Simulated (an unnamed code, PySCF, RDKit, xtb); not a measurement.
# CH5O2Y: ranking a sample of isomers, part 2 of 2

Which of a sample of isomers of CH5O2Y is the most stable in the gas at 298.15 K, and what are its properties? The sample is small against all isomers, and the most stable one of this formula need not be in it. One structure proposed beforehand is put among the starts (marked given), to see whether the search confirms or beats it.

xtb, the unnamed code and PySCF; isolated molecules. Earlier steps stand in the parts before.

## Step 11: c639 at CCSD(T)/def2-SVP

Contents of input.yaml:

```yaml
crystal:
  periodic: [false, false, false]
  atoms:
    - symbol: C
      position_ang: [0.355478, 1.256790, -1.426685]
    - symbol: O
      position_ang: [0.373461, 0.261830, -0.468746]
    - symbol: O
      position_ang: [-1.358926, -1.217843, 2.263240]
    - symbol: "Y"
      position_ang: [0.191983, -1.122588, 0.985198]
    - symbol: H
      position_ang: [0.250799, 0.839520, -2.446231]
    - symbol: H
      position_ang: [-0.482397, 1.964828, -1.275233]
    - symbol: H
      position_ang: [1.290294, 1.848959, -1.416502]
    - symbol: H
      position_ang: [1.525051, -2.648443, 0.979341]
    - symbol: H
      position_ang: [-2.145755, -1.183056, 2.805618]
basis:
  gaussian: {orbitals: def2-SVP}
correlation: {method: ccsd_t, frozen_orbitals: {H: 0, O: 1, "Y": 0, C: 1}}
```

Run with:

```
$ dft run input.yaml --threads 2 --pin off --max-ram 5220MiB --events-out events.jsonl --progress --plain --runs-dir runs
```

What it wrote (excerpt; [...] marks lines left out):

```text
Warning: RAYON_NUM_THREADS=2 ignored (pool sized by the plan → 2); use --threads N
Functional definition: HF
  name "HF"
[...]
979 factors; integrals over basis functions are off by at most 1.5e-3 eV
[...]
mean field -6213.51732731 eV, -228.3425501054 hartree, gradient 3.3e-6 eV, S^2 0.000000; 0 other end points of the search recorded, 0 dependent functions left out
3 core orbitals not correlated: weight in the atoms' cores, before any rotation towards them, 1.000 or more for the frozen orbitals, at most 0.000 for the correlated occupied ones
reference -6213.51732731 eV, -228.3425501054 hartree; 16, 16 occupied and 79, 79 virtual orbitals, 979 factors
second order -19.12331056 eV of doubles, -0.00000000 eV of singles
cycle   1  -19.34303569 eV  change   -2.2e-1 eV  update   1.3e-1
[...]
cycle  10  -19.99658737 eV  change   -1.7e-5 eV  update   3.2e-5
perturbative correction -0.50575429 eV, -0.0185861273 hartree
Total energy: -6234.01966897 eV, -229.0959972645 hartree
```

Wall time 11 s (2 threads of Arm Neoverse V1, shared host).

## Step 12: Putting it together

Energies in kcal/mol from c063b; G adds the thermal terms to the CCSD(T)/def2-SVP + MP2/def2-TZVPP - MP2/def2-SVP energy.

```
 label                SMILES     spin  PBE0-D4/def2-SVP  HF/def2-SVP  MP2/def2-SVP  CCSD(T)/def2-SVP + MP2/def2-TZVPP - MP2/def2-SVP     G  share at equilibrium     T1
 c063b  [CH3][Y]([OH])[OH] ‡  singlet               0.0          0.0           0.0                                               0.0   0.0               100.0 %  0.016
  c639    [CH3][O][YH][OH] ‡  singlet              15.1         11.1          17.6                                              19.3  18.9               < 0.1 %  0.016
c063bt   [CH3].[OH][Y][OH] ‡  triplet              60.1         45.5          62.2                                              63.6  60.6               < 0.1 %  0.017
```

‡ marks the bonded skeleton alone, with all bonds drawn single: no Lewis structure was assigned that passes a check against the bond lengths.

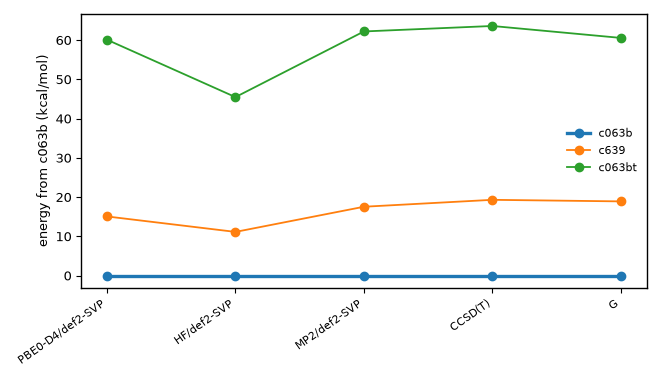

The finalists at each level, measured from c063b.

Lowest found: c063b, `[CH3][Y]([OH])[OH]` ‡, a singlet of point group C1. Bond lengths: C1–Y4 2.376 Å, O2–Y4 2.021 Å, O3–Y4 2.021 Å, C1–H5 1.109 Å, C1–H6 1.108 Å, C1–H7 1.107 Å, O2–H8 0.956 Å, O3–H9 0.956 Å. Some angles: C1–Y4–O2 115.5°, C1–Y4–O3 115.8°, O2–Y4–O3 126.6°, Y4–C1–H5 111.8°, Y4–C1–H6 113.5°, Y4–C1–H7 113.9°, Y4–O2–H8 173.6°, Y4–O3–H9 173.5°, H5–C1–H6 105.1°, H5–C1–H7 105.3°.

```xyz
9

C    -0.8295    2.0247    0.4323
O    -1.1690   -0.0652    3.4953
O     2.0702    1.2959    2.6616
Y     0.0661    1.1454    2.4502
H    -0.7915    1.2841   -0.3922
H    -1.8955    2.3141    0.5124
H    -0.2894    2.9134    0.0523
H    -1.6661   -0.6941    4.0159
H     3.0137    1.2720    2.8127
```

‡ marks the bonded skeleton alone, with all bonds drawn single: no Lewis structure was assigned that passes a check against the bond lengths.

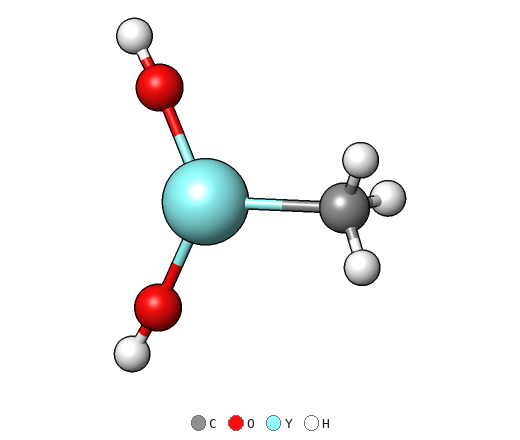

The lowest structure found, seen from a chosen angle (carbon grey, oxygen red, yttrium teal, hydrogen white).

## Step 13: Density, orbitals and dipole (PBE0/def2-TZVPD)

Contents of input.yaml:

```yaml
crystal:
  periodic: [false, false, false]
  atoms:
    - {symbol: C, position_ang: [-0.829462, 2.024704, 0.432327]}
    - {symbol: O, position_ang: [-1.169027, -0.065217, 3.495285]}
    - {symbol: O, position_ang: [2.070241, 1.295897, 2.661649]}
    - {symbol: Y, position_ang: [0.066075, 1.145384, 2.450208]}
    - {symbol: H, position_ang: [-0.791476, 1.284138, -0.392194]}
    - {symbol: H, position_ang: [-1.895491, 2.314138, 0.512403]}
    - {symbol: H, position_ang: [-0.289359, 2.913373, 0.052313]}
    - {symbol: H, position_ang: [-1.666117, -0.694057, 4.015867]}
    - {symbol: H, position_ang: [3.013721, 1.271992, 2.812730]}
basis:
  gaussian:
    orbitals: def2-TZVPD
hamiltonian:
  xc: {name: PBE0}
output: {forces: true, orbitals: {seedname: orbitals}}
```

Run with:

```
$ dft run input.yaml --threads 2 --pin off --max-ram 5220MiB --events-out events.jsonl --progress --plain --runs-dir runs
```

What it wrote (excerpt; [...] marks lines left out):

```text
Warning: RAYON_NUM_THREADS=2 ignored (pool sized by the plan → 2); use --threads N
Functional definition: PBE0
  name "PBE0"
[...]
1179 factors; their error is unknown
[...]
mean field -6254.98808291 eV, -229.8665722638 hartree, gradient 3.6e-5 eV, S^2 0.000000; 0 other end points of the search recorded, 0 dependent functions left out
[...]
reference -6254.98813105 eV, -229.8665740327 hartree; 19, 19 occupied and 183, 183 virtual orbitals, 1179 factors
Total energy: -6254.98813105 eV, -229.8665740327 hartree
Atom 0 at    -0.829462     2.024704     0.432327 Å, force    -0.130708     0.126613    -0.293884 eV/Å
Atom 1 at    -1.169027    -0.065217     3.495285 Å, force    -0.111440    -0.132803     0.114038 eV/Å
Atom 2 at     2.070241     1.295897     2.661649 Å, force     0.204278     0.000388     0.031891 eV/Å
Atom 3 at     0.066075     1.145384     2.450208 Å, force    -0.026313     0.028470    -0.051309 eV/Å
Atom 4 at    -0.791476     1.284138    -0.392194 Å, force    -0.001356     0.167733     0.208625 eV/Å
Atom 5 at    -1.895491     2.314138     0.512403 Å, force     0.266181    -0.069152    -0.012967 eV/Å
Atom 6 at    -0.289359     2.913373     0.052313 Å, force    -0.133544    -0.220827     0.102912 eV/Å
Atom 7 at    -1.666117    -0.694057     4.015867 Å, force     0.091576     0.102192    -0.081441 eV/Å
Atom 8 at     3.013721     1.271992     2.812730 Å, force    -0.158675    -0.002614    -0.017866 eV/Å
Dipole moment:     0.131350    -0.038806     0.444652 e Å
```

It took 5.7 s on 2 threads of Arm Neoverse V1, shared host.

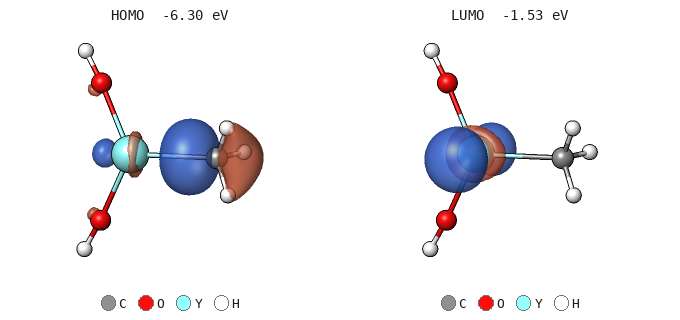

Frontier orbitals of this run, surfaces at ±0.2 Å^-3/2.

## Step 14: Frequencies after a tight-binding relaxation (GFN2-xTB)

Contents of start.xyz:

```xyz
9
c063b
C     -0.829462     2.024704     0.432327
O     -1.169027    -0.065217     3.495285
O      2.070241     1.295897     2.661649
Y      0.066075     1.145384     2.450208
H     -0.791476     1.284138    -0.392194
H     -1.895491     2.314138     0.512403
H     -0.289359     2.913373     0.052313
H     -1.666117    -0.694057     4.015867
H      3.013721     1.271992     2.812730
```

Run with:

```
$ xtb start.xyz --gfn 2 --ohess tight
```

What it wrote (excerpt; [...] marks lines left out):

```text
* xtb version 6.7.1
[...]
          :  # basis functions                  27          :
[...]
          :  # electrons                        24          :
[...]
          :  Hamiltonian                  GFN2-xTB          :
[...]
          :  net charge                          0          :
          :  unpaired electrons                  0          :
[...]
   *** convergence criteria satisfied after 96 iterations ***
[...]
   *** GEOMETRY OPTIMIZATION CONVERGED AFTER 35 ITERATIONS ***
[...]
   *** convergence criteria satisfied after 3 iterations ***
[...]
         ::                     SUMMARY                     ::
         :::::::::::::::::::::::::::::::::::::::::::::::::::::
         :: total energy             -14.037807620185 Eh    ::
         :: gradient norm              0.000253527187 Eh/a0 ::
         :: HOMO-LUMO gap              1.718641348930 eV    ::
         ::.................................................::
         :: SCC energy               -14.128299911842 Eh    ::
         :: -> isotropic ES            0.098364378033 Eh    ::
         :: -> anisotropic ES         -0.002349726519 Eh    ::
         :: -> anisotropic XC         -0.000917126540 Eh    ::
         :: -> dispersion             -0.003413077904 Eh    ::
         :: repulsion energy           0.090492291658 Eh    ::
         :: add. restraining           0.000000000000 Eh    ::
         :: total charge               0.000000000000 e     ::
         :::::::::::::::::::::::::::::::::::::::::::::::::::::
[...]
        12        2.0000           -0.3927936             -10.6885 (HOMO)
        13                         -0.3296342              -8.9698 (LUMO)
[...]
molecular dipole:
                 x           y           z       tot (Debye)
 q only:       -0.280       0.672       0.009
   full:       -0.154       0.850       0.782       2.962
molecular quadrupole (traceless):
[...]
          | TOTAL ENERGY              -14.037807620182 Eh   |
          | TOTAL ENTHALPY            -13.972772382169 Eh   |
          | TOTAL FREE ENERGY         -14.017124246288 Eh   |
          | GRADIENT NORM               0.000253563708 Eh/α |
[...]
```

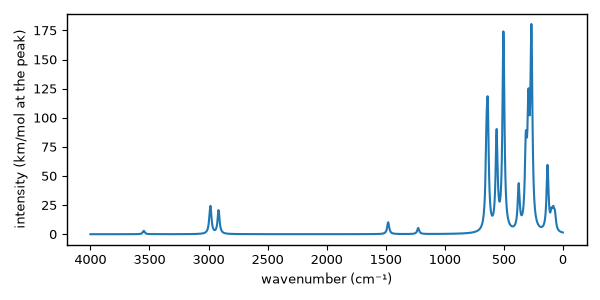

Harmonic infrared spectrum, unscaled, lines broadened by 10 cm⁻¹.

## Step 15: Electronic excitations (TD-CAM-B3LYP/def2-SVPD)

An in-house driver calls PySCF's response routines at TD-CAM-B3LYP/def2-SVPD; it has no typed input.

What it wrote:

```text
coarse grid: 35904 points
cycle   1  E = -229.2980813686  dE = -5.189e+00  |g| = 1.352e+00  |ddm| = 5.934e+00
cycle   2  E = -229.2483112612  dE =  4.977e-02  |g| = 1.602e+00  |ddm| = 4.161e+00
cycle   3  E = -229.7451290995  dE = -4.968e-01  |g| = 3.200e-01  |ddm| = 1.281e+00
cycle   4  E = -229.7666916149  dE = -2.156e-02  |g| = 4.289e-02  |ddm| = 4.202e-01
cycle   5  E = -229.7671994963  dE = -5.079e-04  |g| = 6.378e-03  |ddm| = 8.420e-02
cycle   6  E = -229.7672139160  dE = -1.442e-05  |g| = 4.200e-03  |ddm| = 2.096e-02
cycle   7  E = -229.7672194732  dE = -5.557e-06  |g| = 6.959e-04  |ddm| = 6.008e-03
final grid: 74528 points
cycle   8  E = -229.7673600192  dE = -4.685e-07  |g| = 6.101e-04  |ddm| = 3.548e-03
cycle   9  E = -229.7673600770  dE = -5.773e-08  |g| = 6.150e-04  |ddm| = 1.392e-03
cycle  10  E = -229.7673601775  dE = -1.005e-07  |g| = 9.451e-05  |ddm| = 8.083e-04
cycle  11  E = -229.7673601854  dE = -7.951e-09  |g| = 7.263e-05  |ddm| = 3.254e-04
cycle  12  E = -229.7673601888  dE = -3.357e-09  |g| = 1.559e-05  |ddm| = 2.325e-04
cycle  13  E = -229.7673601890  dE = -2.395e-10  |g| = 4.456e-06  |ddm| = 6.418e-05
converged SCF energy = -229.7673601890

Static polarisability (au): isotropic 60.403, principal 47.681 63.714 69.813

Singlet excitations
state   eV       nm        f      main configurations
  1   3.5462    349.6   0.00685   H->L 0.93
  2   4.8775    254.2   0.02213   H->L+4 0.48, H->L+1 0.40, H->L+5 0.09
  3   5.7708    214.8   0.00319   H->L+6 0.65, H-1->L 0.24, H->L+3 0.08
  4   5.8056    213.6   0.00122   H-1->L 0.70, H->L+6 0.24
  5   5.8482    212.0   0.04605   H-2->L 0.89
  6   5.9277    209.2   0.01910   H-3->L 0.88
  7   5.9514    208.3   0.01545   H->L+1 0.37, H->L+4 0.28, H->L+2 0.23
  8   6.0607    204.6   0.02979   H->L+5 0.68, H->L+2 0.13, H->L+4 0.09

Triplet excitations (Tamm-Dancoff, eV): 3.3530 4.4543 5.6906
```

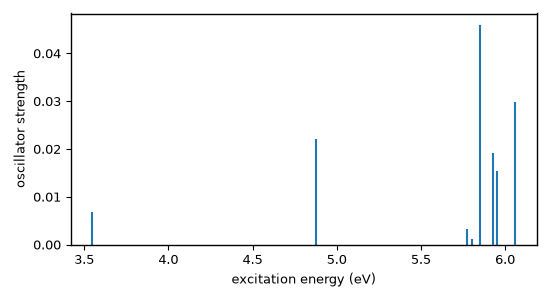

Vertical excitations as sticks.

The roots found:

```csv
excited state,energy (eV),strength
1,3.546,0.0069
2,4.878,0.0221
3,5.771,0.0032
4,5.806,0.0012
5,5.848,0.0461
6,5.928,0.0191
7,5.951,0.0155
8,6.061,0.0298
```

## Step 16: The cation at the same geometry (PBE0/def2-TZVPD)

Edit input.yaml of step 13 so:

```diff
@@ -15,4 +15,7 @@
     orbitals: def2-TZVPD
+total_charge: 1
+magnetization:
+  spin_polarized: true
+  initial_magnetization: 1
 hamiltonian:
-  xc: {name: PBE0}
-output: {forces: true, orbitals: {seedname: orbitals}}
+  xc: pbe0
```

Run with:

```
$ dft run input.yaml --threads 2 --pin off --max-ram 5220MiB --events-out events.jsonl --progress --plain --runs-dir runs
```

What it wrote:

```text
Warning: RAYON_NUM_THREADS=2 ignored (pool sized by the plan → 2); use --threads N
Functional definition: PBE0
  name "PBE0"
  parameter a = 0.25
  parameter kappa = 0.804
  parameter beta = 0.06672455060314922
  exchange = (1 - a)*pbe_x(kappa = kappa, mu = beta*pi^2/3) + a*exact_x
  correlation = pbe_c(beta = beta)
1179 factors; their error is unknown
mean field evaluation 1: about -6218.8520 eV, gradient 9.0e1 eV
mean field evaluation 2: about -5964.9603 eV, gradient 2.1e2 eV
mean field evaluation 4: about -6245.4270 eV, gradient 1.6e1 eV
mean field evaluation 8: about -6246.5472 eV, gradient 2.9e-1 eV
mean field evaluation 16: about -6246.5698 eV, gradient 3.0e-3 eV
mean field -6246.56984134 eV, -229.5572075922 hartree, gradient 4.2e-5 eV, S^2 0.754278; 0 other end points of the search recorded, 0 dependent functions left out
reference -6246.56988662 eV, -229.5572092561 hartree; 19, 18 occupied and 183, 184 virtual orbitals, 1179 factors
Total energy: -6246.56988662 eV, -229.5572092561 hartree
```

Wall time 8.1 s (2 threads of Arm Neoverse V1, shared host); peak memory 0.53 GiB.

Difference from the parent: 8.42 eV.

## Step 17: The anion at the same geometry (PBE0/def2-TZVPD)

Edit input.yaml of step 16 so:

```diff
@@ -6,3 +6,3 @@
     - {symbol: O, position_ang: [2.070241, 1.295897, 2.661649]}
-    - {symbol: Y, position_ang: [0.066075, 1.145384, 2.450208]}
+    - {symbol: "Y", position_ang: [0.066075, 1.145384, 2.450208]}
     - {symbol: H, position_ang: [-0.791476, 1.284138, -0.392194]}
@@ -15,3 +15,3 @@
     orbitals: def2-TZVPD
-total_charge: 1
+total_charge: -1
 magnetization:
@@ -20,2 +20,4 @@
 hamiltonian:
-  xc: pbe0
+  xc: {name: PBE0}
+scf:
+  lower_state_search: off
```

Run with:

```
$ dft run input.yaml --threads 2 --pin off --max-ram 5220MiB --events-out events.jsonl --progress --plain --runs-dir runs
```

What it wrote (excerpt; [...] marks lines left out):

```text
Warning: RAYON_NUM_THREADS=2 ignored (pool sized by the plan → 2); use --threads N
Functional definition: PBE0
  name "PBE0"
[...]
1179 factors; their error is unknown
[...]
mean field -6255.25171030 eV, -229.8762603918 hartree, gradient 2.8e-6 eV, S^2 0.750823; 0 other end points of the search recorded, 0 dependent functions left out
reference -6255.25175790 eV, -229.8762621409 hartree; 20, 19 occupied and 182, 183 virtual orbitals, 1179 factors
Total energy: -6255.25175790 eV, -229.8762621409 hartree
Checks for a lower state left out: stability, starts, cluster_reference, orbital_swaps, neighbouring_geometries, increment
```

Run time: 6.3 s. Hardware: 2 threads of Arm Neoverse V1, shared host.

Parent less the species with the added electron: 0.26 eV.

## Step 18: The triplet at the same geometry (PBE0/def2-TZVPD)

Contents of input.yaml:

```yaml
crystal:
  periodic: [false, false, false]
  atoms:
    - {symbol: C, position_ang: [-0.829462, 2.024704, 0.432327]}
    - {symbol: O, position_ang: [-1.169027, -0.065217, 3.495285]}
    - {symbol: O, position_ang: [2.070241, 1.295897, 2.661649]}
    - {symbol: Y, position_ang: [0.066075, 1.145384, 2.450208]}
    - {symbol: H, position_ang: [-0.791476, 1.284138, -0.392194]}
    - {symbol: H, position_ang: [-1.895491, 2.314138, 0.512403]}
    - {symbol: H, position_ang: [-0.289359, 2.913373, 0.052313]}
    - {symbol: H, position_ang: [-1.666117, -0.694057, 4.015867]}
    - {symbol: H, position_ang: [3.013721, 1.271992, 2.812730]}
basis:
  gaussian: {orbitals: def2-TZVPD}
magnetization: {spin_polarized: true, initial_magnetization: 2}
hamiltonian: {xc: {name: PBE0}}
```

Run with:

```
$ dft run input.yaml --threads 2 --pin off --max-ram 5220MiB --events-out events.jsonl --progress --plain --runs-dir runs
```

What it wrote:

```text
Warning: RAYON_NUM_THREADS=2 ignored (pool sized by the plan → 2); use --threads N
Functional definition: PBE0
  name "PBE0"
  parameter a = 0.25
  parameter kappa = 0.804
  parameter beta = 0.06672455060314922
  exchange = (1 - a)*pbe_x(kappa = kappa, mu = beta*pi^2/3) + a*exact_x
  correlation = pbe_c(beta = beta)
1179 factors; their error is unknown
mean field evaluation 1: about -6236.2346 eV, gradient 6.6e1 eV
mean field evaluation 2: about -6142.5115 eV, gradient 1.5e2 eV
mean field evaluation 4: about -6251.0877 eV, gradient 9.1e0 eV
mean field evaluation 8: about -6251.4961 eV, gradient 2.3e-1 eV
mean field evaluation 16: about -6251.5198 eV, gradient 1.9e-3 eV
mean field evaluation 32: about -6251.4301 eV, gradient 1.5e0 eV
mean field -6251.51983124 eV, -229.7391163656 hartree, gradient 2.5e-5 eV, S^2 2.004691; 2 other end points of the search recorded, 0 dependent functions left out
reference -6251.51989533 eV, -229.7391187211 hartree; 20, 18 occupied and 182, 184 virtual orbitals, 1179 factors
Total energy: -6251.51989533 eV, -229.7391187211 hartree
```

Wall time 12 s (2 threads of Arm Neoverse V1, shared host); peak memory 0.53 GiB.

It lies 3.47 eV above the singlet.

## Step 19: Summary of results

This closing draws on all 2 parts.

| quantity | value |
| --- | --- |
| lowest structure found | [CH3][Y]([OH])[OH] ‡, singlet, C1 |
| next finalist | [CH3][O][YH][OH] ‡, singlet, 18.9 kcal/mol higher in G |
| share at equilibrium, among the finalists | 100.0 % |
| funnel | 10 starts, 6 minima at GFN2-xTB, 7 screening runs, 3 relaxed, 3 ranked |
| harmonic wavenumbers, lowest and highest (PBE0-D4/def2-SVP) | 25 and 4018 cm⁻¹ |
| rotational constants, same geometry | 0.138, 0.1371, 0.07029 cm⁻¹ |
| dipole moment (PBE0/def2-TZVPD) | 2.23 D |
| HOMO energy (PBE0/def2-TZVPD) | -6.30 eV |
| LUMO energy (PBE0/def2-TZVPD) | -1.53 eV |
| HOMO–LUMO gap (PBE0/def2-TZVPD) | 4.76 eV |
| lowest excitation (TD-CAM-B3LYP/def2-SVPD) | 3.55 eV (f = 0.007) |
| strongest of the states computed, same level | 5.85 eV (f = 0.046) |
| lowest triplet excitation, same level, Tamm-Dancoff | 3.35 eV |
| vertical ionisation energy | 8.42 eV |
| vertical electron affinity | 0.26 eV |
| vertical triplet less singlet | +3.47 eV |

In words: The lowest structure found is `[CH3][Y]([OH])[OH]` ‡. The margin of 18.9 kcal/mol over the next finalist is beyond the usual error of the last level; it says nothing of structures that weren't ranked. PBE0-D4/def2-SVP, HF/def2-SVP and MP2/def2-SVP already put its bonding pattern lowest among the structures in one piece. Spin-orbit coupling, which matters for elements this heavy, is left out. The structure proposed beforehand is the winner. Lowest found is not proven lowest: the search is finite, and each finalist counts with one conformer. Only 1 drawn pattern was tried, so whole families of isomers are missing, and the result ranks this sample alone.

‡ marks the bonded skeleton alone, with all bonds drawn single: no Lewis structure was assigned that passes a check against the bond lengths.
